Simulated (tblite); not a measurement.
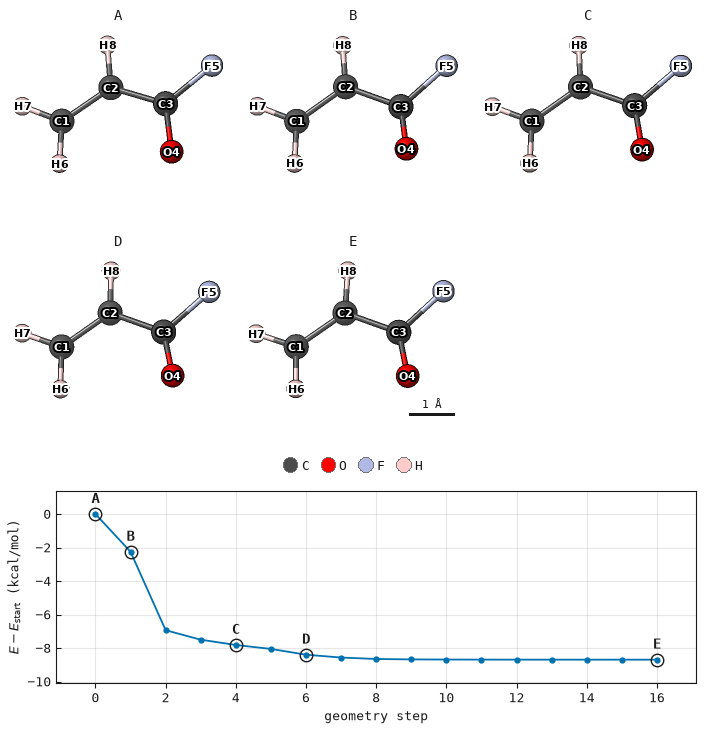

Frames of a relaxation of C3H3FO, marked on the history of the run. A ball-and-stick model, seen at a tilt.

Level of theory: GFN2-xTB geometry optimisation, gas phase (tblite). 

Describe the path.

Over 16 geometry steps the energy falls by 8.69 kcal/mol. The atom that moves furthest after the best rigid fit is H8 (0.13 Å). By element the largest moves are H 0.13 Å, F 0.09 Å, C 0.07 Å, O 0.05 Å. Near-neighbour distances that change, for instance: C3–O4 1.275 → 1.183 Å, C2–H8 1.116 → 1.080 Å, C2–C3 1.443 → 1.462 Å, C3–F5 1.349 → 1.367 Å. Bond angles that change, for instance: C1–C2–H8 115.0° → 123.2°, C2–C3–F5 118.1° → 110.8°, C2–C3–O4 123.1° → 130.0°. From step 0 to 1: C3 moves most (0.08 Å), energy −2.25 kcal/mol. From step 1 to 4: C3 moves most (0.04 Å), energy −5.56 kcal/mol. From step 4 to 6: H8 moves most (0.05 Å), energy −0.58 kcal/mol. From step 6 to 16: H8 moves most (0.04 Å), energy −0.30 kcal/mol.
